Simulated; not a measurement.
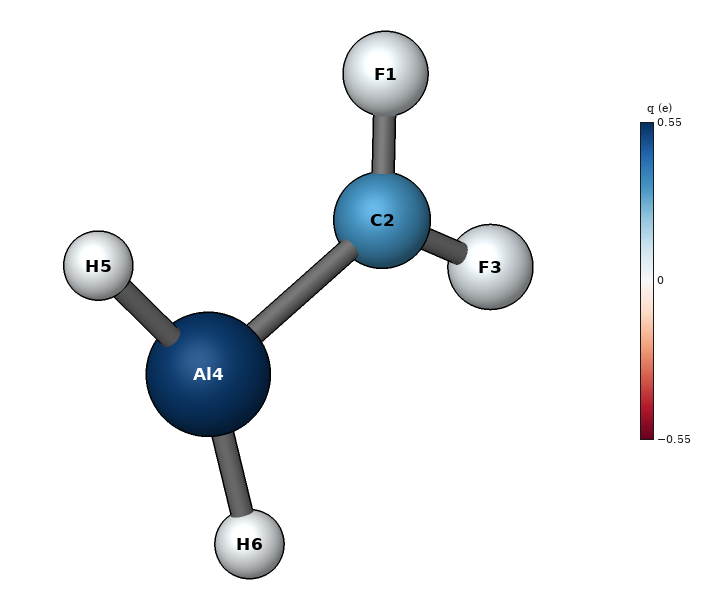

Atoms are coloured by their Mulliken charges. Charge +1, singlet. Computed geometry: PBE0-D4/def2-TZVP optimisation. No frequency run is at hand to confirm it as a minimum. Properties computed with RKS PBE0-D4/def2-TZVP.

Give the Mulliken charges atom by atom.

```tsv
atom	value (e)
F1	0.04
C2	0.33
F3	0.04
Al4	0.53
H5	0.03
H6	0.03
```

Mulliken values depend strongly on the basis set and can even reverse the polarity of a bond.

The PBE0-D4/def2-TZVP relaxation behind this (6 atoms in its input) took 17 s of wall time on 2 threads of Intel Xeon Platinum 8488C. The host was shared, so the time is rough. The program was a development build.
